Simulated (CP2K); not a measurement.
# GFN1-xTB run of AgSiPH3F3 (SMILES F[P](F)(F)->[Ag][SiH3])

What is the energy change on altering one bond length of AgSiPH3F3 at GFN1-xTB? 

The calculation is run with CP2K 2026.2.

4 further runs of the same task are left out: 1 that didn't finish, 3 set aside as unsound or not needed.

## (1) The system as given

AgSiPH3F3: 9 atoms, total charge 0, spin state singlet. As SMILES, `F[P](F)(F)->[Ag][SiH3]`. Geometry: a GFN2-xTB relaxation, a rough one for these elements and not checked as a minimum.

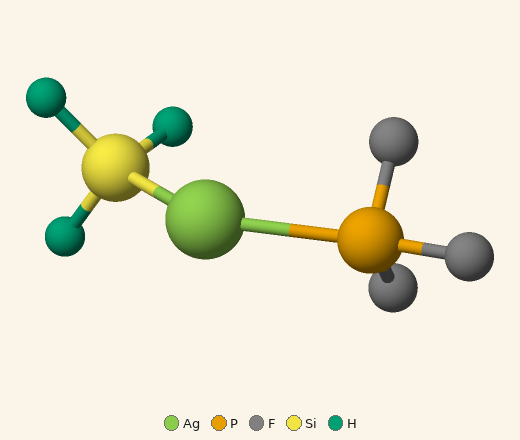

Viewed from a chosen angle; silver green, phosphorus amber, fluorine grey, silicon yellow, hydrogen teal.

## (2) Energy and gradient at GFN1-xTB

molecule.xyz

```xyz
9

Ag     0.427450     1.025150    -0.147800
P      0.297230     0.648480     2.417950
F     -1.191140     0.107770     2.267540
F      0.269230     0.553490     4.022460
F      0.987780    -0.775100     2.252760
Si    -0.083490    -0.132980    -2.295850
H      0.985000    -0.251380    -3.322380
H     -1.220850     0.381830    -3.104620
H     -0.471210    -1.557260    -2.090060
```

job.inp

```
&global
  project job
  run_type ENERGY_FORCE
  print_level MEDIUM
&end global
&force_eval
  method QUICKSTEP
  &dft
    &qs
      method XTB
      eps_default 1.0E-10
      &xtb
        gfn_type 1
        check_atomic_charges F
      &end xtb
    &end qs
    &poisson
      periodic NONE
      poisson_solver ANALYTIC
    &end poisson
    &scf
      scf_guess ATOMIC
      eps_scf 1.0E-06
      max_scf 150
      added_mos 4
      &diagonalization
        algorithm STANDARD
      &end diagonalization
      &mixing
        method BROYDEN_MIXING
        alpha 0.2
        nbuffer 8
      &end mixing
      &smear ON
        method FERMI_DIRAC
        electronic_temperature [K] 300
      &end smear
    &end scf
    &print
      &moments
        periodic F
        reference COM
        max_moment 1
      &end moments
      &mo ON
        energies T
        occupation_numbers T
        ndigits 6
        &each
          qs_scf 0
        &end each
        add_last NUMERIC
      &end mo
      &hirshfeld OFF
      &end hirshfeld
    &end print
  &end dft
  &subsys
    &cell
      abc 10.2 10.6 15.3
      periodic NONE
    &end cell
    &topology
      coord_file_name molecule.xyz
      coord_file_format XYZ
      &center_coordinates
      &end center_coordinates
    &end topology
  &end subsys
  &print
    &forces ON
    &end forces
  &end print
&end force_eval
```

Run with:

```bash
OMP_NUM_THREADS=1 cp2k.psmp job.inp > job.out
```

Log:

```text
CP2K| version string:                                       CP2K version 2026.2
[...]
 GLOBAL| Method name                                                        CP2K
[...]
 GLOBAL| Run type                                                   ENERGY_FORCE
[...]
                             - Atoms:                                          9
[...]
                             - Spherical basis functions:                     45
[...]
 Number of electrons:                                                         44
[...]
     1 NoMix/Diag. 0.20E+00    0.0     1.69269567       -24.9835164840 -2.50E+01
[...]
    62 Broy./Diag. 0.20E+00    0.0     0.00000007       -25.4955570533 -4.05E-06
  *** SCF run converged in    62 steps ***
[...]
  Fermi energy:                                                -0.35012882858265
[...]
 TB_DIPOLE| Moment [Debye]          1.24175702       2.96541810       0.88561744
 TB_DIPOLE| Derivative [a.u.]       0.00000000       0.00000000       0.00000000
[...]
 ENERGY| Total FORCE_EVAL ( QS ) energy [hartree]            -25.495555837675003
 FORCES| Atomic forces [hartree/bohr]
 FORCES|   Atom     x               y               z               |f|
 FORCES|      1 -2.76718195E-03 -6.57741536E-03 -3.96138343E-03   8.16163264E-03
 FORCES|      2 -6.54100284E-03 -1.61264011E-02 -1.09104383E-03   1.74366254E-02
 FORCES|      3 -1.97906253E-03  5.63012313E-03 -6.31041351E-03   8.68540693E-03
 FORCES|      4  3.47049646E-03  8.47112386E-03  3.00438746E-03   9.63486529E-03
 FORCES|      5  5.22860192E-03  2.77941248E-03 -6.36326402E-03   8.69221150E-03
 FORCES|      6  4.33178497E-04  1.18871009E-03  9.35180729E-03   9.43700031E-03
 FORCES|      7 -5.82781570E-03  4.47076637E-04  5.05757567E-03   7.72931982E-03
 FORCES|      8  6.16793317E-03 -3.24109549E-03  3.74352708E-03   7.90962039E-03
 FORCES|      9  1.81485296E-03  7.42846574E-03 -3.43119272E-03   8.38146037E-03
 FORCES| Sum     2.07299455E-16 -2.57606436E-16  2.64111649E-16
 FORCES| Total atomic force                                       4.23189205E-16
[...]
```

Run time: 0.64 s. Hardware: 1 thread of Arm Neoverse N1, shared host; peak memory 0.15 GiB.

## (3) The distorted shape at the same level

molecule.xyz

```xyz
9

Ag     0.725119     1.133290    -0.117719
P      0.594899     0.756620     2.448031
F     -1.191140     0.107770     2.267540
F      0.566899     0.661630     4.052541
F      1.285449    -0.666960     2.282841
Si     0.214179    -0.024840    -2.265769
H      1.282669    -0.143240    -3.292299
H     -0.923181     0.489970    -3.074539
H     -0.173541    -1.449120    -2.059979
```

calc.inp

```
&GLOBAL
   PROJECT calc
   RUN_TYPE ENERGY_FORCE
   PRINT_LEVEL MEDIUM
&END GLOBAL

&FORCE_EVAL
   METHOD QUICKSTEP
   &DFT
      # Quickstep
      &QS
         METHOD XTB
         EPS_DEFAULT 1.0E-10
         &XTB
            GFN_TYPE 1
            CHECK_ATOMIC_CHARGES F
         &END XTB
      &END QS
      # no periodic images
      &POISSON
         PERIODIC NONE
         POISSON_SOLVER ANALYTIC
      &END POISSON
      &SCF
         SCF_GUESS ATOMIC
         EPS_SCF 1.0E-06
         MAX_SCF 150
         ADDED_MOS 4
         &DIAGONALIZATION
            ALGORITHM STANDARD
         &END DIAGONALIZATION
         &MIXING
            METHOD BROYDEN_MIXING
            ALPHA 0.2
            NBUFFER 8
         &END MIXING
         &SMEAR ON
            METHOD FERMI_DIRAC
            ELECTRONIC_TEMPERATURE [K] 300
         &END SMEAR
      &END SCF
      # extra output
      &PRINT
         &MOMENTS
            PERIODIC F
            REFERENCE COM
            MAX_MOMENT 1
         &END MOMENTS
         &MO ON
            ENERGIES T
            OCCUPATION_NUMBERS T
            NDIGITS 6
            &EACH
               QS_SCF 0
            &END EACH
            ADD_LAST NUMERIC
         &END MO
         &HIRSHFELD OFF
         &END HIRSHFELD
      &END PRINT
   &END DFT
   # structure
   &SUBSYS
      # vacuum box
      &CELL
         ABC 10.5 10.6 15.3
         PERIODIC NONE
      &END CELL
      &TOPOLOGY
         COORD_FILE_NAME molecule.xyz
         COORD_FILE_FORMAT XYZ
         &CENTER_COORDINATES
         &END CENTER_COORDINATES
      &END TOPOLOGY
   &END SUBSYS
   # extra output
   &PRINT
      &FORCES ON
      &END FORCES
   &END PRINT
&END FORCE_EVAL
```

Run with:

```bash
OMP_NUM_THREADS=1 cp2k.psmp -i calc.inp -o calc.out
```

Log:

```text
CP2K| version string:                                       CP2K version 2026.2
[...]
 GLOBAL| Method name                                                        CP2K
[...]
 GLOBAL| Run type                                                   ENERGY_FORCE
[...]
                             - Atoms:                                          9
[...]
                             - Spherical basis functions:                     45
[...]
 Number of electrons:                                                         44
[...]
     1 NoMix/Diag. 0.20E+00    0.0     1.90600977       -24.8035250997 -2.48E+01
[...]
   114 Broy./Diag. 0.20E+00    0.0     0.00000096       -25.4659580384 -9.74E-07
  *** SCF run converged in   114 steps ***
[...]
  Fermi energy:                                                -0.36916686532073
[...]
 TB_DIPOLE| Moment [Debye]          2.44713117       3.13140646       0.33133553
 TB_DIPOLE| Derivative [a.u.]       0.00000000       0.00000000       0.00000000
[...]
 ENERGY| Total FORCE_EVAL ( QS ) energy [hartree]            -25.465958589367499
 FORCES| Atomic forces [hartree/bohr]
 FORCES|   Atom     x               y               z               |f|
 FORCES|      1 -2.46309691E-03 -6.32289929E-03 -3.26360709E-03   7.52974322E-03
 FORCES|      2 -7.23572475E-02 -4.51222727E-02 -6.03818945E-03   8.54871364E-02
 FORCES|      3  7.36810106E-02  2.95917766E-02  5.05368970E-03   7.95619529E-02
 FORCES|      4 -2.58586798E-04  7.10431017E-03 -4.99954470E-03   8.69100324E-03
 FORCES|      5 -7.37221440E-04  9.32628695E-03 -5.59485380E-03   1.09007116E-02
 FORCES|      6 -5.45966278E-04  1.17798070E-04  8.71310485E-03   8.73098801E-03
 FORCES|      7 -5.31998767E-03  7.88630276E-04  5.31596156E-03   7.56198743E-03
 FORCES|      8  6.09665080E-03 -2.84532670E-03  3.94026032E-03   7.79683823E-03
 FORCES|      9  1.90444520E-03  7.36169664E-03 -3.12682137E-03   8.22183075E-03
 FORCES| Sum     2.02312125E-16 -2.89698820E-16  6.67868538E-17
 FORCES| Total atomic force                                       3.59605460E-16
[...]
```

Wall time 0.76 s (1 thread of Arm Neoverse N1, shared host); peak memory 0.15 GiB.

## (4) Summary of results

Level: GFN1-xTB.

```
                                                         quantity         value
                                        first shape: total energy  -25.49556 Eh
           first shape: dipole moment (from atomic charges alone)        3.33 D
                                         first shape: HOMO energy     -10.64 eV
                                         first shape: LUMO energy      -8.65 eV
                                       first shape: HOMO–LUMO gap       1.99 eV
                                   first shape: dispersion energy  -8.47 kJ/mol
                            first shape: largest force on an atom    0.897 eV/Å
                                    distorted shape: total energy  -25.46596 Eh
       distorted shape: dipole moment (from atomic charges alone)        3.99 D
                                     distorted shape: HOMO energy     -10.76 eV
                                     distorted shape: LUMO energy      -9.33 eV
                                   distorted shape: HOMO–LUMO gap       1.44 eV
                               distorted shape: dispersion energy  -8.45 kJ/mol
                        distorted shape: largest force on an atom    4.396 eV/Å
energy change with the P2–F3 bond stretched from 1.591 to 1.909 Å      0.805 eV
```

With the P2–F3 bond stretched from 1.591 to 1.909 Å the energy rises by 0.81 eV (77.7 kJ/mol). The first shape isn't relaxed at this level, so the change isn't measured from a minimum. The largest force (first shape) is 0.90 eV/Å: the shape isn't a stationary point for this species at this level. The dipole (first shape) comes from point charges on the atoms alone, without atomic dipoles, so it is partial. The dipole (distorted shape) comes from point charges on the atoms alone, without atomic dipoles, so it is partial.
